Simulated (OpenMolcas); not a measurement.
## Single-point calculation, with input and output: GaBr (part 1 of 2)

- system: GaBr, multiplicity 3, SMILES [Ga][Br]
- method: CASPT2/6-31G (OpenMolcas 26.06)

The geometry is that of the parent species in another charge or spin state. The geometry comes from this level: PBE0-D4/def2-TZVP.

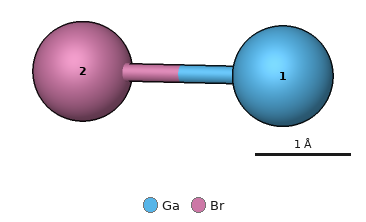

Figure 1. The structure as given in the input (ball-and-stick view, seen at a tilt; atoms are numbered from 1 in the order of the input). Sticks mark near contacts. Bond lengths as drawn: Br–Ga 2.37 Å.

**Input**
```
&GATEWAY
 COORD
 2
 angstrom
 Ga       0.000000       0.000000       0.013830
 Br       0.000000       0.000000       2.388120
 BASIS=6-31G
 GROUP=NoSym
 RICD

&SEWARD

&RASSCF
 FILEORB=$CurrDir/step2.RasOrb
 SPIN=3
 NACTEL=4 0 0
 INACTIVE=31
 RAS2=4
 ORBLISTING=Few
 ORBAPPEAR=Compact

&CASPT2
 IPEA=0
 SHIFT=0.1
```

Run on 1 thread of Arm Neoverse V2, 24 GiB of memory available, shared host.

Run as:
```bash
export MOLCAS_MEM=1860
pymolcas step16.input > step16.log
```

**Output**
```
--- Start Module: gateway ---

                                              &GATEWAY

                       available to each process: 1.9 GB of memory, 1 thread

++    Symmetry information:
      ---------------------

                    Character Table for C1

                             E
                    a        1  x, y, xy, Rz, z, xz, Ry, yz, Rx, I
--

++    Basis set information:
      ----------------------

      Basis set label: GA.6-31G.........

      Electronic valence basis set:
      ------------------
      Associated Effective Charge  31.000000 au
      Associated Actual Charge     31.000000 au
      Nuclear Model: Point charge

      Shell  nPrim  nBasis  Cartesian Spherical Contaminant
         s      22       5        X
         p      16       4        X
         d       4       2        X

      Basis set label: BR.6-31G.........

      Electronic valence basis set:
      ------------------
      Associated Effective Charge  35.000000 au
      Associated Actual Charge     35.000000 au
      Nuclear Model: Point charge

      Shell  nPrim  nBasis  Cartesian Spherical Contaminant
         s      22       5        X
         p      16       4        X
         d       4       2        X
--

++    Molecular structure info:
      -------------------------

                    ************************************************
                    **** Cartesian Coordinates / bohr, angstrom ****
                    ************************************************

     Center  Label                x              y              z                     x              y              z
        1      GA1              0.000000       0.000000       0.026135              0.000000       0.000000       0.013830
        2      BR2              0.000000       0.000000       4.512893              0.000000       0.000000       2.388120
--

            Nuclear Potential Energy            241.82272319 au

--- Stop Module: gateway /rc=_RC_ALL_IS_WELL_ ---
--- Module gateway spent 2 seconds ---

--- Start Module: seward ---

                                              &SEWARD

                       available to each process: 1.9 GB of memory, 1 thread

               SEWARD will generate:
                  Multipole Moment integrals up to order  2
                  Kinetic Energy integrals
                  Nuclear Attraction integrals (point charge)
                  One-Electron Hamiltonian integrals
                  Velocity integrals
                  Orbital angular momentum around (  0.0000   0.0000   2.4211 )
                  Velocity quadrupole around (  0.0000   0.0000   2.4211 )
                  RI decomposed two-electron repulsion integrals stored Cholesky style
                   - acCD auxiliary basis
                   - CD Threshold:   1.00E-04

                   Integrals are discarded if absolute value <: 1.00E-14
                   Integral cutoff threshold is set to       <: 1.00E-16

            Nuclear Potential Energy            241.82272319 au

      Basis set specifications :
      Symmetry species         a
      Basis functions           58

--- Stop Module: seward /rc=_RC_ALL_IS_WELL_ ---

--- Start Module: rasscf ---

                                              &RASSCF

                       available to each process: 1.9 GB of memory, 1 thread

      Header of the ONEINT file:
      --------------------------

      OrdInt status: non-squared

      Cartesian coordinates in angstrom:
      -----------------------------------------------------
      No.  Label        X            Y            Z
      -----------------------------------------------------
       1   GA1        0.00000000   0.00000000   0.01383000
       2   BR2        0.00000000   0.00000000   2.38812000
      -----------------------------------------------------
      Nuclear repulsion energy =  241.82272319

++    Wave function specifications:
      -----------------------------

      Number of closed shell electrons          62
      Number of electrons in active shells       4
      Max number of holes in RAS1 space          0
      Max nr of electrons in RAS3 space          0
      Number of inactive orbitals               31
      Number of active orbitals                  4
      Number of secondary orbitals              23
      Spin quantum number                      1.0
      State symmetry                             1
--

++    Orbital specifications:
      -----------------------

      Symmetry species                           1
                                                 a
      Frozen orbitals                            0
      Inactive orbitals                         31
      Active orbitals                            4
      RAS1 orbitals                              0
      RAS2 orbitals                              4
      RAS3 orbitals                              0
      Secondary orbitals                        23
      Deleted orbitals                           0
      Number of basis functions                 58
--

++    CI expansion specifications:
      ----------------------------

      Number of CSFs                            15
      Number of determinants                    16
      Number of root(s) required                 1
      Root chosen for geometry opt.              1
      CI root used                               1

      highest root included in the CI            1
      max. size of the explicit Hamiltonian     15
--

++    Optimization specifications:
      ----------------------------

      RASSCF algorithm: LK RI/DF
      Maximum number of macro iterations       200
      Maximum number of SX iterations          100
      Threshold for RASSCF energy            1.000E-08
      Threshold for max MO rotation          1.000E-01
      Threshold for max BLB element          1.000E-04
      Level shift parameter                  5.000E-01
      Make Quasi-Newton update
--

      The MO-coefficients are taken from the file:
      step2.RasOrb
      Title: RASSCF average (pseudo-natural) orbitals

      Total molecular charge    0.00

      ************************************************************************************************************************
      *                                            Wave function control section                                             *
      ************************************************************************************************************************

                                         RASSCF iterations: Energy and convergence statistics
                                         ----------------------------------------------------

          iter iter root      energy       change     param      element    value   shift minimum  type update hh:mm:ss
 Nr of preliminary CI iterations:   1
      Total energies have been shifted. Add                -4000.00 au
        1   1   16    1  -494.91163123    0.00E+00   1.54E-01*  30  33 1 -4.70E-02*  0.35   0.00    SX    NO    0:00:00
        2   1   15    1  -494.92039594   -8.76E-03*  2.10E-01*  30  33 1 -3.91E-02*  0.35   0.00    SX    NO    0:00:00
        3   1   14    1  -494.92695366   -6.56E-03* -2.08E-01*  30  33 1 -3.55E-02*  0.34   0.00    SX    NO    0:00:00
        4   1   13    1  -494.93262988   -5.68E-03* -1.61E-01*  30  33 1 -3.19E-02*  0.34   0.00    SX    NO    0:00:00
        5   1   13    1  -494.93727109   -4.64E-03* -3.08E-01*  30  33 1 -2.82E-02*  0.34   2.50    QN   YES    0:00:00
        6   1   12    1  -494.94591940   -8.65E-03* -1.70E-01*  30  33 1 -1.60E-02*  0.34   1.88    LS   YES    0:00:00
        7   1   12    1  -494.94821365   -2.29E-03* -8.07E-02   30  33 1 -6.50E-03*  0.35   1.58    LS   YES    0:00:00
        8   1   12    1  -494.94855749   -3.44E-04*  4.86E-02   32  42 1 -4.73E-03*  0.37   1.16    QN   YES    0:00:00
        9   1   12    1  -494.94877671   -2.19E-04*  6.33E-02   32  42 1 -2.46E-03*  0.36   2.50    LS   YES    0:00:00
       10   1   12    1  -494.94890632   -1.30E-04* -7.63E-02   32  52 1 -3.96E-03*  0.34   1.23    QN   YES    0:00:00
       11   1   12    1  -494.94899042   -8.41E-05* -6.75E-02   32  52 1 -2.50E-03*  0.34   1.58    QN   YES    0:00:00
       12   1   11    1  -494.94902824   -3.78E-05*  1.78E-02   32  42 1  1.28E-03*  0.34   1.23    QN   YES    0:00:00
       13   1   10    1  -494.94903509   -6.84E-06*  4.50E-03   32  42 1  6.72E-04*  0.34   1.30    QN   YES    0:00:00
       14   1    9    1  -494.94903650   -1.41E-06*  8.56E-04   32  42 1  2.15E-04*  0.34   1.18    QN   YES    0:00:00
       15   1    8    1  -494.94903673   -2.30E-07* -3.81E-04   30  37 1 -7.08E-05   0.34   1.25    QN   YES    0:00:00
       16   1    7    1  -494.94903677   -4.14E-08* -1.02E-04   32  52 1 -3.65E-05   0.34   1.19    QN   YES    0:00:00
       17   1    6    1  -494.94903677   -5.55E-09   2.41E-05   31  43 1  1.24E-05   0.34   1.20    QN   YES    0:00:00
      Convergence after 17 iterations
       18   1    6    1  -494.94903677   -7.06E-10   2.41E-05   31  43 1  4.93E-06   0.34   1.20    QN   YES    0:00:00

      ************************************************************************************************************************
                                                      Wave function printout:
                       occupation of active orbitals, and spin coupling of open shells (u,d: Spin up or down)
      ************************************************************************************************************************

      Note: transformation to natural orbitals
      has been made, which may change the order of the CSFs.

      printout of CI-coefficients larger than  0.05 for root  1
      energy=   -4494.949037
      conf/sym  1111     Coeff  Weight
             1  2uu0   0.99860 0.99720
            15  0uu2  -0.05276 0.00278

      Natural orbitals and occupation numbers for root  1
      sym 1:   1.994417   1.000000   1.000000   0.005583

      ************************************************************************************************************************
      *                                                    Final results                                                     *
      ************************************************************************************************************************

++    Final optimization conditions:
      ------------------------------

      Average CI energy                           -4494.94903677
      RASSCF energy for state  1                  -4494.94903677
      Super-CI energy                                -0.00000000
      RASSCF energy change                           -0.00000000
      Max change in MO coefficients               3.919E-05
      Max non-diagonal density matrix element     2.405E-05
      Maximum BLB matrix element                  4.930E-06
      (orbital pair  31,  43 in symmetry   1)
      Norm of electronic gradient            1.414E-05
--

      Final state energy(ies):
      ------------------------

::    RASSCF root number  1 Total energy:  -4494.94903677

++    Molecular orbitals:
      -------------------

      Pseudonatural active orbitals and approximate occupation numbers

      MOLECULAR ORBITALS FOR SYMMETRY SPECIES 1: a
```

Cost: the OpenMolcas run behind this (2 atoms in its input) took 5.1 s (wall time) on one thread of Arm Neoverse V2. The machine was shared, so the time is rough.
